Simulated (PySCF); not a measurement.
## NMR shielding calculation of C$_{5}$H$_{11}$NSi

C$_{5}$H$_{11}$NSi, SMILES C=C(C)[C@H]1C[SiH2]N1, computed with GIAO PBE0/pcSseg-1 NMR shielding, non-relativistic, IEF-PCM acetone (PySCF 2.14.0).

The geometry comes from this level: GFN2-xTB, coordinate held. Figures and captions count atoms from 1; the log counts them from 0 in places.

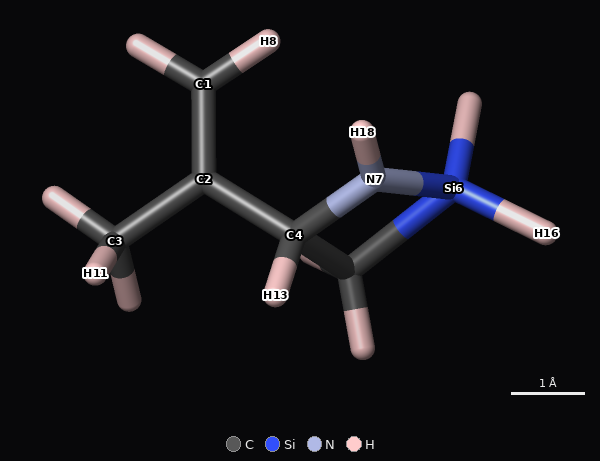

The structure as given in the input (stick view, seen on its broad side; atoms are numbered from 1 in the order of the input).

### Input
```
{"job": {"kind": "nmr", "xc": "PBE0", "basis": "pcSseg-1", "solvent": "acetone", "every": 1, "pop": false}, "charge": 0, "multiplicity": 1}
C      1.091058     1.304433     1.042794
C      1.048313     0.319440     0.160620
C      2.170332    -0.657869    -0.016999
C     -0.144815     0.061926    -0.716864
C     -1.157208    -0.904284    -0.061586
Si    -2.411529     0.535074    -0.028228
N     -1.068426     1.174896    -0.884269
H      0.272665     1.993079     1.164965
H      1.945979     1.459327     1.679387
H      1.796119    -1.676545     0.076683
H      2.604431    -0.554980    -1.011427
H      2.950098    -0.497477     0.722687
H      0.204299    -0.294430    -1.695759
H     -1.403012    -1.754170    -0.690617
H     -0.818794    -1.276042     0.901070
H     -3.609181     0.425272    -0.861701
H     -2.740332     1.050209     1.305194
H     -0.717795     2.089773    -1.115751
```

The first line tells a small driver script what to run in PySCF; the rest is the geometry in Å.

Machine: 1 CPU thread, shared host.

Run as:
```bash
OMP_NUM_THREADS=1 python <driver script> task.json out
```

### Output
```
coarse grid: 14936 points
cycle   1  E = -540.7966594451  dE =  8.343e-01  |g| = 5.222e-01  |ddm| = 3.817e+00
cycle   2  E = -540.7654034785  dE =  3.126e-02  |g| = 6.465e-01  |ddm| = 1.127e+00
cycle   3  E = -540.8633237422  dE = -9.792e-02  |g| = 7.614e-02  |ddm| = 6.836e-01
cycle   4  E = -540.8644403820  dE = -1.117e-03  |g| = 2.744e-02  |ddm| = 9.493e-02
cycle   5  E = -540.8646143265  dE = -1.739e-04  |g| = 4.235e-03  |ddm| = 2.810e-02
cycle   6  E = -540.8646175760  dE = -3.249e-06  |g| = 1.874e-03  |ddm| = 5.119e-03
final grid: 138056 points
cycle   7  E = -540.9048735561  dE = -4.027e-05  |g| = 8.502e-03  |ddm| = 3.840e-02
cycle   8  E = -540.9048649953  dE =  8.561e-06  |g| = 1.039e-02  |ddm| = 1.858e-02
cycle   9  E = -540.9048923290  dE = -2.733e-05  |g| = 1.007e-03  |ddm| = 1.026e-02
cycle  10  E = -540.9048925531  dE = -2.241e-07  |g| = 2.556e-04  |ddm| = 1.053e-03
cycle  11  E = -540.9048925672  dE = -1.407e-08  |g| = 8.094e-05  |ddm| = 2.614e-04
cycle  12  E = -540.9048925686  dE = -1.404e-09  |g| = 2.785e-05  |ddm| = 8.965e-05
cycle  13  E = -540.9048925688  dE = -1.912e-10  |g| = 5.834e-06  |ddm| = 3.194e-05
```

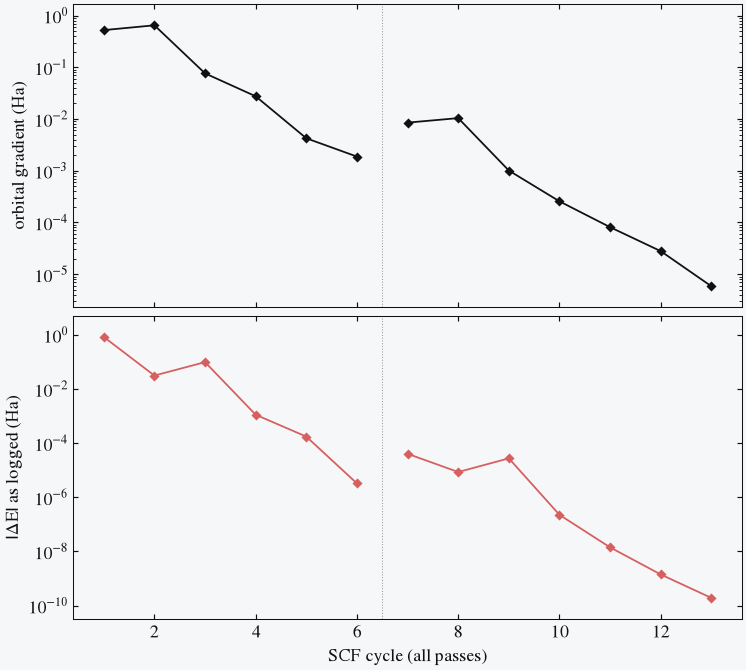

Convergence of the self-consistent field: orbital gradient and size of the energy change against the SCF cycle. The dotted line marks the change from a coarse to the final integration grid. The first 6 cycles use a coarse grid, the final grid takes over at cycle 7, and the field converges after 13 cycles in all.

```
converged SCF energy = -540.9048925688

GIAO shielding tensors (ppm)
atom      isotropic    diamagn.    paramagn.     s11        s22        s33       span
  0 C       77.837     254.128    -176.291    -25.679     94.974    164.215    189.893
  1 C       20.547     262.213    -241.667   -105.690     12.756    154.574    260.263
  2 C      163.945     246.714     -82.768    146.644    157.530    187.662     41.018
  3 C      122.146     245.459    -123.313    109.902    113.007    143.529     33.627
  4 C      165.592     252.515     -86.923    142.884    151.269    202.624     59.740
  5 Si     367.251     880.196    -512.945    336.066    342.133    423.552     87.486
  6 N      229.033     324.991     -95.958    180.657    222.571    283.869    103.212
  7 H       26.208      33.351      -7.143     23.957     24.223     30.444      6.487
  8 H       26.463      31.214      -4.752     24.189     25.134     30.066      5.877
  9 H       29.782      30.093      -0.311     25.456     29.513     34.379      8.923
 10 H       29.769      28.937       0.832     25.785     27.781     35.740      9.955
 11 H       29.733      29.521       0.212     25.447     28.459     35.294      9.847
 12 H       27.287      32.665      -5.379     22.674     27.076     32.110      9.436
 13 H       29.515      31.023      -1.508     26.530     26.708     35.308      8.778
 14 H       30.564      32.109      -1.545     27.144     29.306     35.242      8.098
 15 H       26.184      29.090      -2.906     22.776     23.968     31.807      9.031
 16 H       25.972      29.625      -3.653     22.523     24.183     31.210      8.687
 17 H       31.390      34.131      -2.740     23.982     27.407     42.782     18.800
```

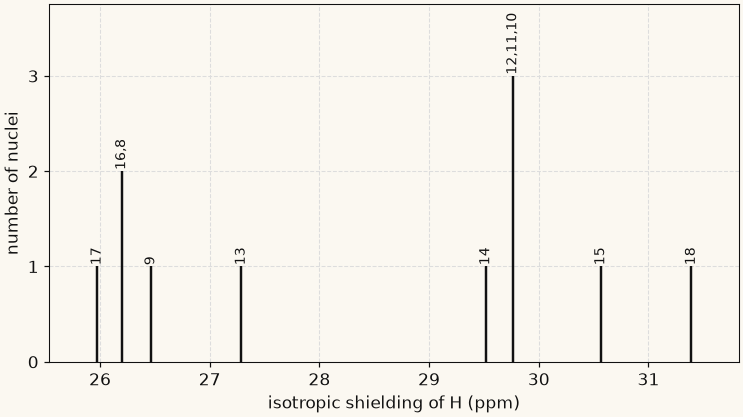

Isotropic shieldings of the hydrogen nuclei in this fixed geometry, labelled by atom number; shielding grows to the right, so chemical shift grows to the left. The least shielded is H17 (26.0 ppm), the most shielded H18 (31.4 ppm).

### Summary

| quantity | value |
| --- | --- |
| outcome | converged |
| total energy | −540.904893 hartree |
| HOMO | −6.56 eV |
| LUMO | 0.13 eV |
| dipole moment | 0.62 D |
| isotropic shielding, C | 20.5 to 165.6 ppm |
| isotropic shielding, Si | 367.3 ppm |
| isotropic shielding, N | 229.0 ppm |
| isotropic shielding, H | 26.0 to 31.4 ppm |
| wall time | 20 s |
| peak memory | 1 GiB |

Hardware used: one thread of Arm Neoverse V2. The machine was shared with other jobs.
